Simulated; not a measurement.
# CH3B2FO: what the fields show

```xyz
8

C    -0.4949    0.8302    0.5296
B    -1.1228    0.5486   -0.8832
B    -0.3417   -0.7299    0.2915
F    -1.9298    1.1619   -1.7256
O    -0.7047   -0.7738   -1.0583
H     0.4879    1.3271    0.4490
H    -1.0547    1.2671    1.3666
H    -0.0872   -1.7181    0.9301
```

Geometry: r2SCAN-D4/def2-SVP.

All numbers below come from an electronic-structure code, isolated molecule in a Gaussian basis; Kohn-Sham density functional theory, functional PBE0.

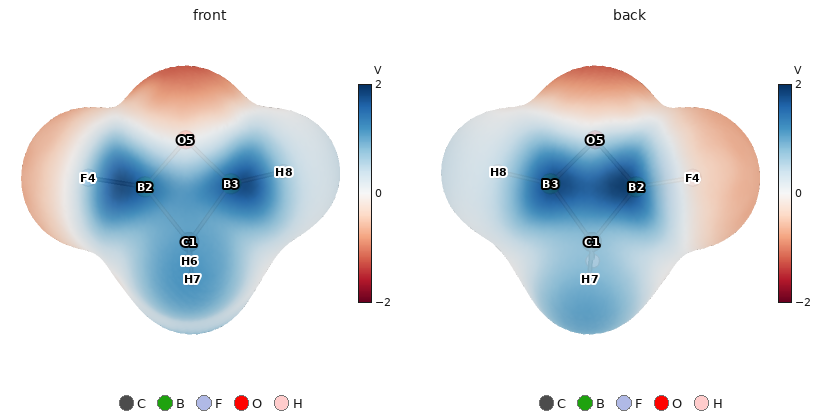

Figure 1. The electrostatic potential painted on the density surface at 0.002 e/bohr³, seen from the front and from behind; red is negative and blue positive.

Q: Where is the surface potential most negative and most positive?

A: The most negative region (about −1.2 V) lies over O5, the most positive (about +1.9 V) over B2 and B3. O5 is a likely acceptor of a hydrogen bond.

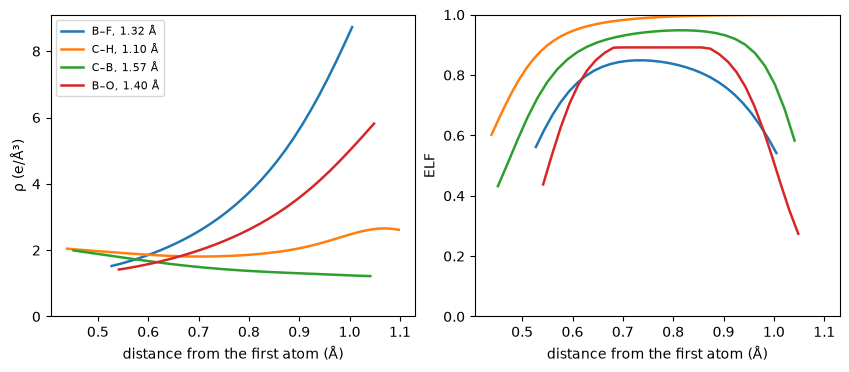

Figure 2. Total electron density and ELF along straight lines between neighbouring atoms. The curves leave out the atomic cores.

Q: What kind of bonding do the profiles show?

A: B–F (1.32 Å): the density is about 2.2 e/Å³ at the midpoint; the ELF peaks at about 0.85 between the atoms (a shared but strongly polarised pair).
C–H (1.10 Å): ρ at the midpoint is about 1.9 e/Å³; the ELF climbs to about 1 towards the hydrogen, as it does in any bond to H; a covalent bond by its length.
C–B (1.57 Å): ρ at the midpoint is about 1.4 e/Å³; the ELF peaks at about 0.95 between the atoms: a covalent bond.
B–O (1.40 Å): ρ is about 2 e/Å³ halfway; the ELF peaks at about 0.90 between the atoms (a shared but strongly polarised pair).

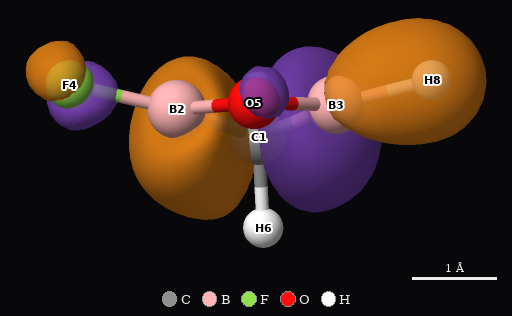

Figure 3. The HOMO at ±0.15 Å⁻³ᐟ² (orange and purple are the two phases), seen from one side.

Q: Where does this orbital lie, and at what energy?

A: By Hirshfeld shares it lies mainly on C1 (about 40 %), B3 (about 20 %), B2 (about 15 %) and H8 (about 10 %). Its energy is −8.74 eV.

Timing: the run behind this (8 atoms in its input) took 7.8 s on one thread of Arm Neoverse V2. Command: `dft run input.yaml --threads 1 --pin off --max-ram 2610MiB --events-out events.jsonl --progress --plain --runs-dir runs`. The host was shared with other jobs. The program was a development build.
